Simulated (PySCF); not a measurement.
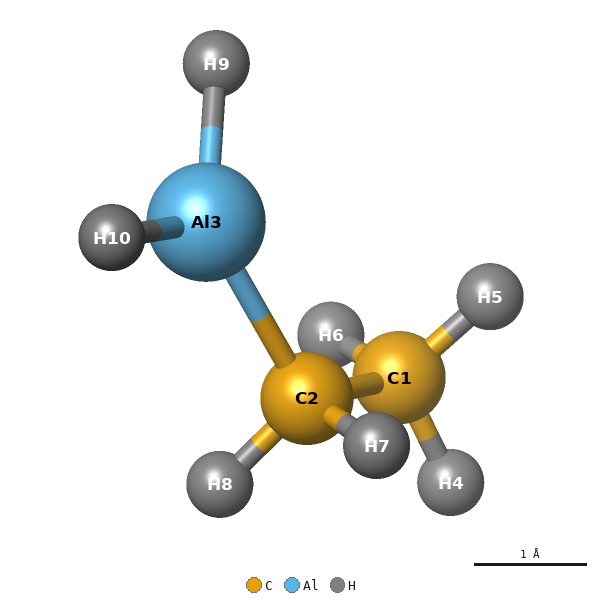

Orthographic view with a scale bar. The geometry was computed by an optimisation with PBE0-D3(BJ)/def2-SVP. No frequency run is at hand to confirm it as a minimum.

Write Cartesian coordinates in Å in the frame of the picture: x to the right, y up, z towards the viewer, origin at the mean of the atomic positions.

```xyz
10
C2H7Al
C    0.79  -0.39  -1.01
C   -0.03  -0.57   0.26
Al  -0.94   1.01   1.00
H    1.25  -1.33  -1.35
H    1.61   0.34  -0.86
H    0.18  -0.01  -1.84
H    0.59  -1.00   1.07
H   -0.82  -1.34   0.11
H   -0.85   2.43   0.28
H   -1.78   0.87   2.35
```

The PBE0-D3(BJ)/def2-SVP geometry optimisation behind this (10 atoms in its input) needed 11 s of wall time on one thread (processor not recorded).
